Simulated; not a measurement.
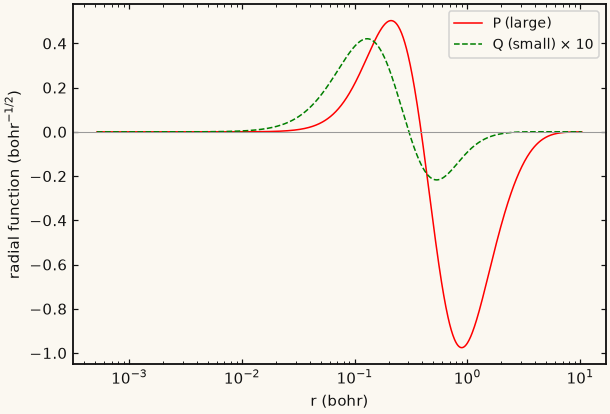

System: the berkelium ion Bk²⁺, configuration [Rn] 5f9 (5f5/2: 6, 5f7/2: 3). The calculation used the in-house radial solver at this level: Dirac Kohn-Sham, LDA (Slater exchange, Perdew-Wang correlation), spin-unpolarised, spherical densities, point nucleus.

The plot shows the large and small radial components of the 5f5/2 spinor.

> Read the plot.

The spinor has κ = 3: the large component has l = 3 and 1 radial node (r = 0.390 bohr), the small one has l = 2. The small component carries 0.043 % of the norm; ⟨r⟩ = 1.21 bohr and the eigenvalue is −18.3 eV.

The run behind this took 0.27 s on one thread (processor not recorded).
